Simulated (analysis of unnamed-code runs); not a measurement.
# Configuration-coordinate diagram: V_Al in Al₂O₃

An Al vacancy (V_Al) in Al₂O₃ (R3̄c), in a supercell of 80 atoms, PBE. The upper curve is the defect before it captures an electron that waits at the conduction-band edge, the lower one after the capture. Points are runs on the straight line between the two relaxed structures, lines harmonic fits. The two panels have one scale, with a break between them.

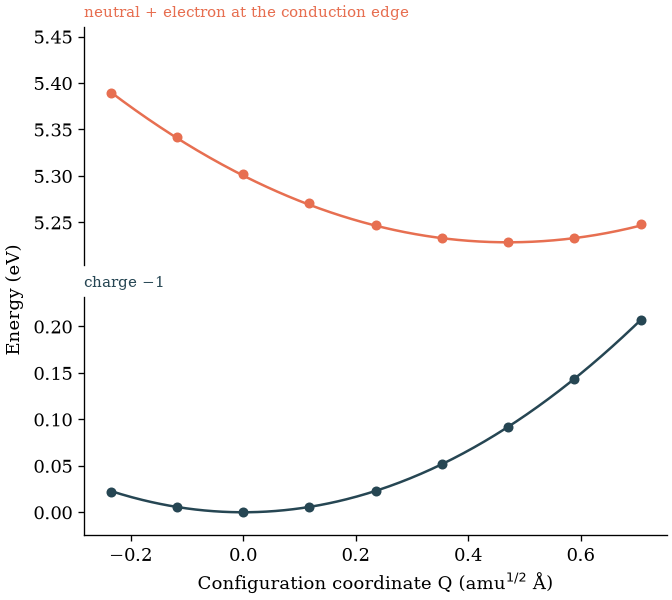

The two minima lie 0.47 amu¹ᐟ² Å apart, and the upper one is 5.23 eV higher. That 5.23 eV is the energy set free when the electron is captured; PBE makes gaps too small as a rule, so the true one is probably larger. The curves stay far apart near the minima, so no thermal barrier can be read off; the rate hangs on how far the vibrational states of the two overlap. The curvatures amount to vibrations of 59 meV below and 52 meV above; with the relaxation energies of 0.09 and 0.07 eV this gives Huang–Rhys factors of 1.6 and 1.4. One effective coordinate stands for all vibrations here.

Values given without a source come from calculations.

Measured cost of this study's runs, whether or not they are used above, all on 4 threads of Arm Neoverse V1, shared host:

| run | level | formula | atoms | charge | k-mesh | cutoff | runs | wall time |
| --- | --- | --- | --- | --- | --- | --- | --- | --- |
| relaxation of atoms | PBE, spin-polarised | Al31O48 | 79 | 0 | 1×1×1 | 420 eV | 1 | 1.9 min |
| relaxation of atoms | PBE, spin-polarised | Al31O48 | 79 | -1 | 1×1×1 | 420 eV | 1 | 1.8 min |
| write-host-input (post-processing) | PBE | Al2O3 | 10 | 0 | – | – | 2 | 0.25 to 0.32 s each |
| relaxation of atoms | PBE | Al2O3 | 10 | 0 | 2×2×2 | 420 eV | 1 | 1.3 s |
| SCF and fields at the nuclei, from a saved state | PBE, spin-polarised | Al31O48 | 79 | 0 | 1×1×1 | 420 eV | 1 | 18 s |
| SCF and fields at the nuclei, from a saved state | PBE, spin-polarised | Al31O48 | 79 | -1 | 1×1×1 | 420 eV | 1 | 18 s |
| SCF, from a saved state | PBE, spin-polarised | Al31O48 | 79 | 0 | 1×1×1 | 420 eV | 10 | 8.1 to 28 s each |
| SCF and bands | PBE | Al2O3 | 10 | 0 | 2×2×2 | 420 eV | 1 | 2.9 s |
| place-levels (post-processing) | PBE | Al31O48 | 79 | 0 | – | – | 1 | 0.28 s |
| SCF | PBE, spin-polarised | Al31O48 | 79 | 0 | 1×1×1 | 420 eV | 6 | 21 to 42 s each |
| SCF, from a saved state | PBE, spin-polarised | Al31O48 | 79 | -1 | 1×1×1 | 420 eV | 9 | 7.9 to 24 s each |

Each time is that of one step. Some steps read the files of earlier runs, which need not all be listed here.
